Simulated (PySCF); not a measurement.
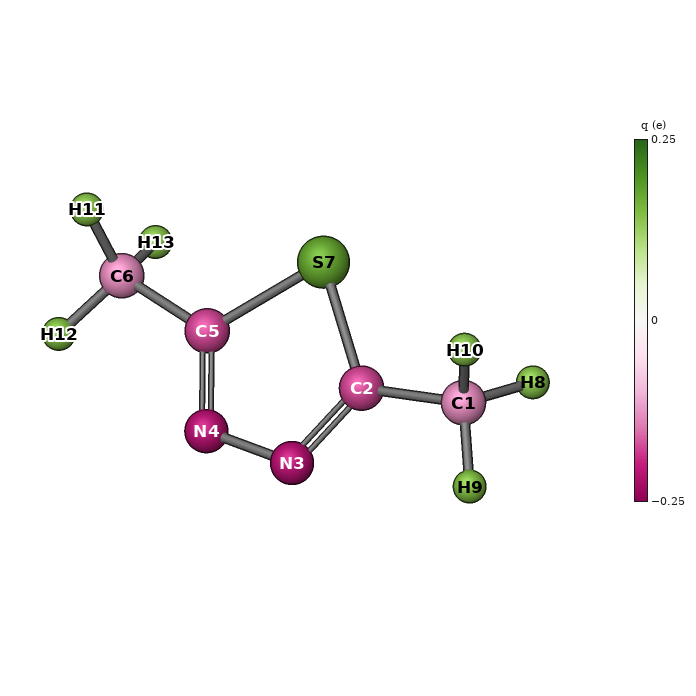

Atoms are coloured by their Mulliken charges. The computed structure is the end point of a GFN2-xTB optimisation. No frequency run is at hand to confirm it as a minimum. Method: PBE0/pcSseg-1, gas phase (PySCF 2.14.0).

Give the Mulliken charges atom by atom.

| atom | value (e) |
| --- | --- |
| C1 | −0.13 |
| C2 | −0.18 |
| N3 | −0.21 |
| N4 | −0.21 |
| C5 | −0.17 |
| C6 | −0.13 |
| S7 | 0.17 |
| H8 | 0.14 |
| H9 | 0.15 |
| H10 | 0.14 |
| H11 | 0.14 |
| H12 | 0.15 |
| H13 | 0.14 |

Mulliken values depend strongly on the basis set and can even reverse the polarity of a bond.

Run time: the PBE0/pcSseg-1 NMR shielding run behind this (13 atoms in its input) took 50 s (wall time) on one thread (processor not recorded).
